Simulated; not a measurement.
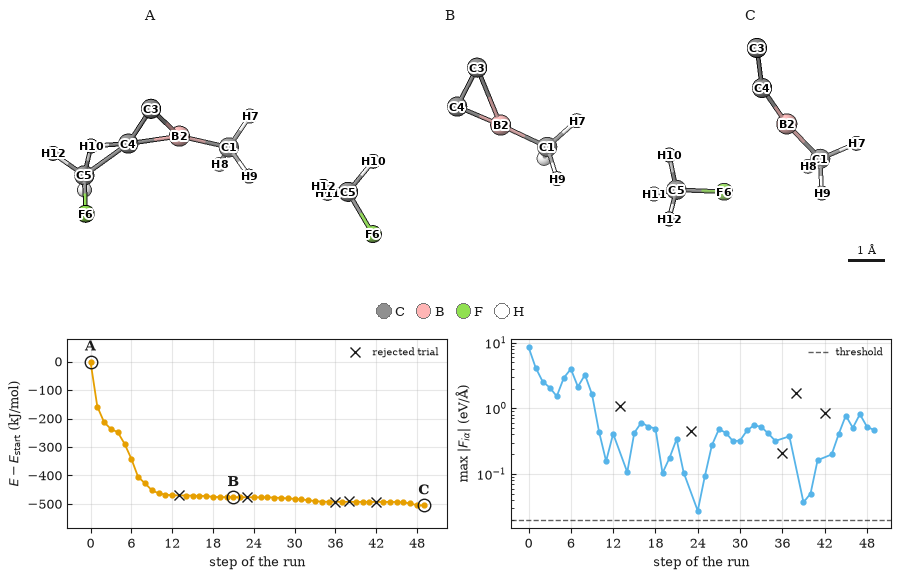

Frames of a relaxation of C₄H₆BF, marked on the history of the run. The picture is a ball-and-stick view, seen at a tilt.

The run was meant to prepare an end point of a later path (hydrogen shift) calculation, from a guessed geometry; whether the relaxed structure still is that end point isn't judged here.

Method: RKS B3LYP/def2-SVP.

Input
```yaml
crystal:
  periodic: [false, false, false]
  atoms:
    - { symbol: C, position_ang: [-0.1331, -1.2616, 1.7983] }
    - { symbol: B, position_ang: [0.3882, -0.4135, 0.5486] }
    - { symbol: C, position_ang: [1.477, 0.2591, -0.1923] }
    - { symbol: C, position_ang: [0.2784, 0.4054, -0.6966] }
    - { symbol: C, position_ang: [-0.714, 0.9771, -1.7222] }
    - { symbol: F, position_ang: [-1.1496, 2.2372, -1.2694] }
    - { symbol: H, position_ang: [0.6071, -1.9388, 2.1448] }
    - { symbol: H, position_ang: [-1.0584, -1.7455, 1.4724] }
    - { symbol: H, position_ang: [-0.4253, -0.4927, 2.6468] }
    - { symbol: H, position_ang: [0.28571, 0.98598, -1.61908] }
    - { symbol: H, position_ang: [-1.6, 0.3156, -1.8243] }
    - { symbol: H, position_ang: [-0.1615, 1.1076, -2.6526] }
basis:
  gaussian: { orbitals: def2-SVP }
hamiltonian:
  xc: b3lyp
relax:
  f_tol: 0.02
  max_steps: 50
output:
  orbitals: {}
```

Command:
```bash
dft run input.yaml --threads 2 --pin off --max-ram 3072MiB --backend cpu --events-out ev --progress --plain --runs-dir out
```

Question: What happens along the run?

Answer: The relaxation stopped without meeting its thresholds, so the last structure isn't shown to be converged. It used up its limit of 50 steps. Over 44 accepted moves (49 points after the start) the energy falls by 505.2 kJ/mol. Largest force component: 8.5 eV/Å at the start, 0.47 eV/Å at the end. The line search rejected the trial steps at points 13, 23, 36, 38, 42 of the run, counted from 0. H12 moves most after the best rigid fit: 1.93 Å. By element the largest moves are H 1.93 Å, F 1.86 Å, C 1.86 Å, B 0.41 Å. Near-neighbour distances that change, for instance: C4–C5 1.537 → 3.789 Å, C4–H10 1.090 → 3.214 Å, B2–C3 1.479 → 2.610 Å, B2–C4 1.494 → 1.385 Å. Bonds break: B2–C3 (1.48 → 2.61 Å), C4–C5 (1.54 → 3.79 Å), C4–H10 (1.09 → 3.21 Å). Bond angles that change, for instance: B2–C4–C3 63.3° → 156.1°, H10–C5–H12 65.3° → 109.9°, H10–C5–H11 143.9° → 109.9°. Cost: 2.4 min on 2 threads of Intel(R) Xeon(R) Platinum 8488C (Sapphire Rapids), on a shared host, peak memory 0.27 GiB. From step 0 to 21: H11 moves most (1.63 Å), energy −476.1 kJ/mol. From step 21 to 49: F6 moves most (1.96 Å), energy −29.1 kJ/mol.

| step | E − E(0), kJ/mol | largest force component, eV/Å | note |
| --- | --- | --- | --- |
| 0 | 0.00 | 8.5466 |  |
| 1 | -157.94 | 4.1801 |  |
| 2 | -212.96 | 2.5529 |  |
| 3 | -236.84 | 2.0754 |  |
| 4 | -247.89 | 1.5261 |  |
| 5 | -288.30 | 2.9163 |  |
| 6 | -341.01 | 3.9741 |  |
| 7 | -405.21 | 2.1353 |  |
| 8 | -427.09 | 3.2397 |  |
| 9 | -451.29 | 1.6316 |  |
| 10 | -462.69 | 0.4392 |  |
| 12 | -469.60 | 0.4098 |  |
| 14 | -470.28 | 0.1066 |  |
| 16 | -471.93 | 0.6071 |  |
| 18 | -475.19 | 0.4927 |  |
| 20 | -476.00 | 0.1761 |  |
| 22 | -476.45 | 0.1052 |  |
| 24 | -476.55 | 0.0274 |  |
| 26 | -476.83 | 0.2724 |  |
| 28 | -478.90 | 0.4239 |  |
| 31 | -484.10 | 0.4620 |  |
| 33 | -489.91 | 0.5195 |  |
| 35 | -492.27 | 0.3181 |  |
| 37 | -492.48 | 0.3749 |  |
| 39 | -492.67 | 0.0369 |  |
| 41 | -492.74 | 0.1620 |  |
| 43 | -492.87 | 0.1984 |  |
| 45 | -493.04 | 0.7754 |  |
| 47 | -498.01 | 0.8132 |  |
| 49 | -505.19 | 0.4670 |  |
